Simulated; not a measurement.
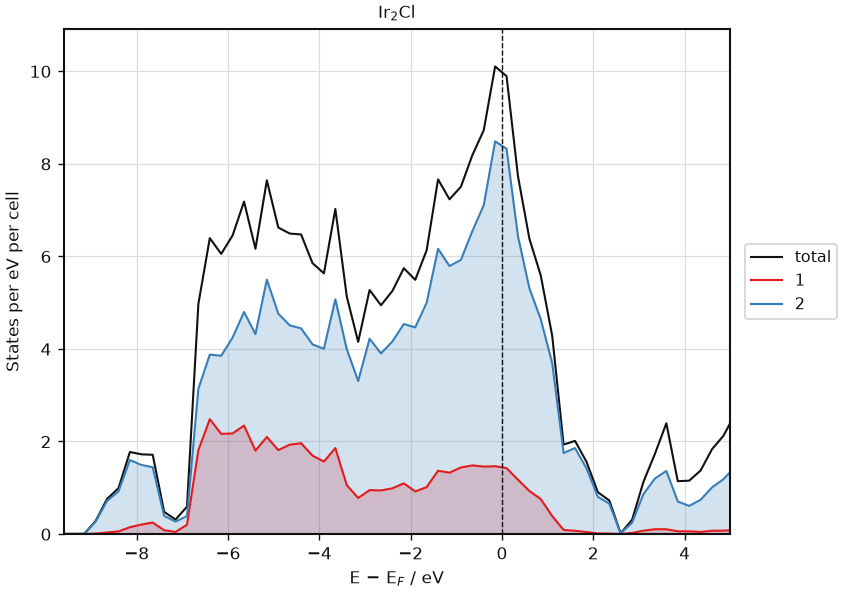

Density of states. Energies are counted from the Fermi level. The partial curves are projected on Löwdin-orthogonalised atomic shells.

System: Ir$_{2}$Cl, space group P1, 6 atoms in the cell, a cell with substituted atoms.

Level of theory: DFT with PBE, PAW plane waves, 4×4×4 k mesh, 420 eV cutoff, cold smearing of 0.072 eV.

> Assign each number in the legend. The candidates: Cl, Ir.

1 is Cl; 2 is Ir.

> What is the density of states at the Fermi level?

It is a metal. The density of states at the Fermi level is about 10 per eV and cell (mean within 0.25 eV), or 1.7 per atom.

The run is magnetic, with a net spin moment of 1.1 μB a cell, so time reversal doesn't pair the spinor levels. The structure was built from a prototype or by substitution, so it need not be a known phase. The atoms aren't at rest in this cell (largest force 5.9 eV/Å), so the relaxed material can differ. Some starting moments didn't survive the run. The cell is at 18 GPa in this functional.

The run behind this (6 atoms in its input) took 82 s on 2 threads of AMD EPYC 9R45 (Zen 5). The command was `dft run input.yaml --threads 2 --pin off --max-ram 5120MiB --backend cpu --events-out ev --progress --plain --runs-dir out`. The host was shared, so the time is rough. The program was a development build.
